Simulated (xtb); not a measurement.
C₂H₉NSn: energy and gradient calculation

The run: energy and gradient calculation of C₂H₉NSn (SnH2Me(NHMe)). Method and program: GFN1-xTB (xtb 6.7.1).

The geometry was optimised with GFN1-xTB.

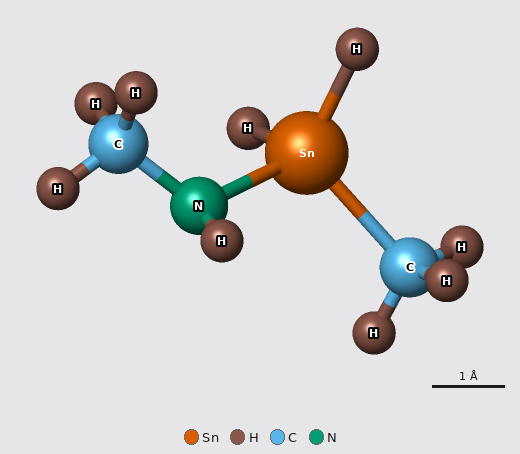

**Figure 1.** The structure as given in the input (ball-and-stick view, seen at a tilt). Sticks mark near contacts. Bond lengths as drawn: C–H 1.08 to 1.10 Å, C–N 1.45 Å, C–Sn 2.15 Å, H–N 1.01 Å, H–Sn 1.68 to 1.69 Å and N–Sn 2.04 Å.

Input (coord):
```
$coord
      1.190527458514      1.204983863368      0.639558909618  sn
      1.294915929639      0.963117816677      3.799275476299  h
      4.202958771041      1.117848591761     -0.438832200661  h
     -0.825999289074      4.503406327596     -0.612611415081  c
      0.090498984108      6.171675447677      0.143373521075  h
     -2.761041046168      4.450701865980      0.052836742445  h
     -0.830648015341      4.621400826817     -2.656161246251  h
     -0.983394577994     -1.830086368133     -0.341057770972  n
     -0.091292669081     -4.357519470775      0.256549218679  c
     -1.650959228779     -1.783240057503     -2.122483691396  h
      1.347072370678     -5.018129929421     -1.079600534999  h
      0.710952762607     -4.378211971839      2.154155501245  h
     -1.693572552890     -5.665965839465      0.205016387261  h
$end
```

Launched with:
```bash
xtb --grad -c 0 --uhf 0 --acc 100 --gfn1 -- coord | tee coord.out
```

The program's output:
```
* xtb version 6.7.1
   ID    Z sym.   atoms
    1   50 sn     1
    2    1 h      2, 3, 5-7, 10-13
    3    6 c      4, 9
    4    7 n      8

           -------------------------------------------------
          |                Calculation Setup                |
           -------------------------------------------------

          program call               : xtb --grad -c 0 --uhf 0 --acc 100 --gfn1 -- coord
          coordinate file            : coord
          omp threads                :                     1

########################################################################
[WARNING] Please study the warnings concerning your input carefully
-1- prog_main_parseArguments: The use of '--gfn1' is discouraged, please use '--gfn 1' next time
########################################################################

           -------------------------------------------------
          |                 G F N 1 - x T B                 |
           -------------------------------------------------

      * Hamiltonian:
        H0-scaling (s, p, d)           1.850000    2.250000    2.000000
        zeta-weighting                 0.000000
      * Dispersion:
        s8                             2.400000
        a1                             0.630000
        a2                             5.000000
        s9                             0.000000
      * Repulsion:
        kExp                           1.500000
        rExp                           1.000000
      * Coulomb:
        alpha                          2.000000
        third order                    atomic
        anisotropic                    false
      * Halogen bond correction:
        rad-scale                      1.300000
        damping                        0.440000

          ...................................................
          :                      SETUP                      :
          :.................................................:
          :  # basis functions                  40          :
          :  # atomic orbitals                  39          :
          :  # shells                           27          :
          :  # electrons                        26          :
          :  # halogen bonds                     0          :
          :  max. iterations                   250          :
          :  Hamiltonian                  GFN1-xTB          :
          :  restarted?                      false          :
          :  GBSA solvation                  false          :
          :  PC potential                    false          :
          :  electronic temp.          300.0000000     K    :
          :  accuracy                  100.0000000          :
          :  -> integral cutoff          0.2000000E+02      :
          :  -> integral neglect         0.1000000E-05      :
          :  -> SCF convergence          0.1000000E-03 Eh   :
          :  -> wf. convergence          0.2000000E-02 e    :
          :  Broyden damping             0.4000000          :
          :  net charge                          0          :
          :  unpaired electrons                  0          :
          ...................................................

 iter      E             dE          RMSdq      gap      omega  full diag
   1    -14.8431220 -0.148431E+02  0.614E+00    4.31       0.0  T
   2    -14.8742742 -0.311521E-01  0.388E+00    4.94       1.0  T
   3    -14.8735957  0.678508E-03  0.725E-01    4.49       1.0  T
   4    -14.8757187 -0.212309E-02  0.116E-01    4.79       1.0  T
   5    -14.8757798 -0.610467E-04  0.196E-02    4.76       1.4  T
   6    -14.8757811 -0.128176E-05  0.594E-03    4.76       4.7  T

   *** convergence criteria satisfied after 6 iterations ***

         #    Occupation            Energy/Eh            Energy/eV
      -------------------------------------------------------------
         1        2.0000           -0.9287611             -25.2729
       ...           ...                  ...                  ...
         7        2.0000           -0.5145139             -14.0006
         8        2.0000           -0.5139946             -13.9865
         9        2.0000           -0.4947276             -13.4622
        10        2.0000           -0.4722762             -12.8513
        11        2.0000           -0.4533058             -12.3351
        12        2.0000           -0.4375134             -11.9053
        13        2.0000           -0.3784605             -10.2984 (HOMO)
        14                         -0.2036603              -5.5419 (LUMO)
        15                         -0.1778319              -4.8391
        16                         -0.1345266              -3.6607
        17                         -0.1234308              -3.3587
        18                         -0.1132231              -3.0810
       ...                                ...                  ...
        39                          1.2815997              34.8741
      -------------------------------------------------------------
                  HL-Gap            0.1748002 Eh            4.7566 eV
             Fermi-level           -0.2910604 Eh           -7.9202 eV

 SCC (total)                   0 d,  0 h,  0 min,  0.044 sec
 SCC setup                      ...        0 min,  0.000 sec (  0.408%)
 Dispersion                     ...        0 min,  0.000 sec (  0.221%)
 classical contributions        ...        0 min,  0.000 sec (  0.085%)
 integral evaluation            ...        0 min,  0.009 sec ( 20.416%)
 iterations                     ...        0 min,  0.011 sec ( 23.939%)
 molecular gradient             ...        0 min,  0.024 sec ( 54.125%)
 printout                       ...        0 min,  0.000 sec (  0.737%)

         :::::::::::::::::::::::::::::::::::::::::::::::::::::
         ::                     SUMMARY                     ::
         :::::::::::::::::::::::::::::::::::::::::::::::::::::
         :: total energy             -14.733065481748 Eh    ::
         :: gradient norm              0.000054773894 Eh/a0 ::
         :: HOMO-LUMO gap              4.756555393899 eV    ::
         ::.................................................::
         :: SCC energy               -14.875781069920 Eh    ::
         :: -> electrostatic           0.019804848575 Eh    ::
         :: repulsion energy           0.146610800505 Eh    ::
         :: dispersion energy         -0.003895212332 Eh    ::
         :: halogen bond corr.         0.000000000000 Eh    ::
         :: add. restraining           0.000000000000 Eh    ::
         :: total charge              -0.000000000000 e     ::
         :::::::::::::::::::::::::::::::::::::::::::::::::::::

           -------------------------------------------------
          |                Property Printout                |
           -------------------------------------------------

    * Orbital Energies and Occupations

         #    Occupation            Energy/Eh            Energy/eV
      -------------------------------------------------------------
         1        2.0000           -0.9287611             -25.2729
         2        2.0000           -0.7149579             -19.4550
         3        2.0000           -0.6156482             -16.7526
         4        2.0000           -0.6097986             -16.5935
         5        2.0000           -0.5335893             -14.5197
         6        2.0000           -0.5187349             -14.1155
         7        2.0000           -0.5145139             -14.0006
         8        2.0000           -0.5139946             -13.9865
         9        2.0000           -0.4947276             -13.4622
        10        2.0000           -0.4722762             -12.8513
        11        2.0000           -0.4533058             -12.3351
        12        2.0000           -0.4375134             -11.9053
        13        2.0000           -0.3784605             -10.2984 (HOMO)
        14                         -0.2036603              -5.5419 (LUMO)
        15                         -0.1778319              -4.8391
        16                         -0.1345266              -3.6607
        17                         -0.1234308              -3.3587
        18                         -0.1132231              -3.0810
        19                         -0.0937300              -2.5505
        20                         -0.0828888              -2.2555
        21                         -0.0765949              -2.0843
        22                         -0.0640850              -1.7438
        23                         -0.0506901              -1.3793
        24                         -0.0344329              -0.9370
       ...                                ...                  ...
        39                          1.2815997              34.8741
      -------------------------------------------------------------
                  HL-Gap            0.1748002 Eh            4.7566 eV
             Fermi-level           -0.2910604 Eh           -7.9202 eV

  Mulliken/CM5 charges         n(s)   n(p)   n(d)
     1sn    0.18113  0.15094   1.889  1.787  0.143
     2h     0.00751  0.05943   0.992  0.000  0.000
     3h     0.00280  0.05194   0.997  0.000  0.000
     4c    -0.13397 -0.28510   1.020  3.114  0.000
     5h     0.03104  0.08354   0.969  0.000  0.000
     6h     0.03848  0.09125   0.962  0.000  0.000
     7h     0.03366  0.08622   0.966  0.000  0.000
     8n    -0.44523 -0.80797   1.490  3.955  0.000
     9c     0.06644 -0.02449   0.981  2.953  0.000
    10h     0.18566  0.38016   0.814  0.000  0.000
    11h     0.00471  0.06405   0.995  0.000  0.000
    12h     0.01473  0.07677   0.985  0.000  0.000
    13h     0.01304  0.07327   0.987  0.000  0.000

Wiberg/Mayer (AO) data.
largest (>0.10) Wiberg bond orders for each atom

 ---------------------------------------------------------------------------
     #   Z sym  total        # sym  WBO       # sym  WBO       # sym  WBO
 ---------------------------------------------------------------------------
     1  50 sn   2.899 --     8 n    0.850     2 h    0.710     3 h    0.685
                             4 c    0.665
     2   1 h    1.001 --     1 sn   0.710     4 c    0.110
     3   1 h    1.002 --     1 sn   0.685     4 c    0.118
     4   6 c    3.991 --     7 h    0.996     6 h    0.995     5 h    0.994
                             1 sn   0.665     3 h    0.118     2 h    0.110
                             8 n    0.102
     5   1 h    1.000 --     4 c    0.994
     6   1 h    0.999 --     4 c    0.995
     7   1 h    1.000 --     4 c    0.996
     8   7 n    3.112 --     9 c    0.997    10 h    0.960     1 sn   0.850
                             4 c    0.102
     9   6 c    3.980 --     8 n    0.997    12 h    0.996    11 h    0.991
                            13 h    0.984
    10   1 h    0.970 --     8 n    0.960
    11   1 h    1.008 --     9 c    0.991
    12   1 h    1.009 --     9 c    0.996
    13   1 h    1.013 --     9 c    0.984
 ---------------------------------------------------------------------------

Topologies differ in total number of bonds
Writing topology from bond orders to xtbtopo.mol

 dipole moment from electron density (au)
     X       Y       Z
   0.2518   0.2206  -0.4898  total (Debye):    1.508

           -------------------------------------------------
          | TOTAL ENERGY              -14.733065481748 Eh   |
          | GRADIENT NORM               0.000054773894 Eh/α |
          | HOMO-LUMO GAP               4.756555393899 eV   |
           -------------------------------------------------

------------------------------------------------------------------------
------------------------------------------------------------------------
 total:
 *  cpu-time:     0 d,  0 h,  0 min,  0.043 sec
 * ratio c/w:     0.602 speedup
 SCF:
 *  cpu-time:     0 d,  0 h,  0 min,  0.025 sec
 * ratio c/w:     0.543 speedup
```

Standard error:
```
normal termination of xtb
```

Results in brief:

- outcome: converged
- electrons treated: 26
- total energy: −14.733065 hartree
- dispersion energy: −0.003895 hartree
- basis functions: 40
- largest force: 0.001 eV/Å
- HOMO: −10.30 eV
- LUMO: −5.54 eV
- dipole moment: 1.51 D
- hardware: 1 thread of Intel Xeon @ 2.50GHz (Skylake/Cascade Lake), 189 GiB of memory available, shared host
- peak memory: 0.072 GiB

Remarks:

Settings noted for this run: method = gfn1-xtb; task = gradient; x = {"accuracy": 100}; geo = {"prev": "A"}. These settings are looser than, or depart from, a standard set-up, so the numbers are not reference values for this system.
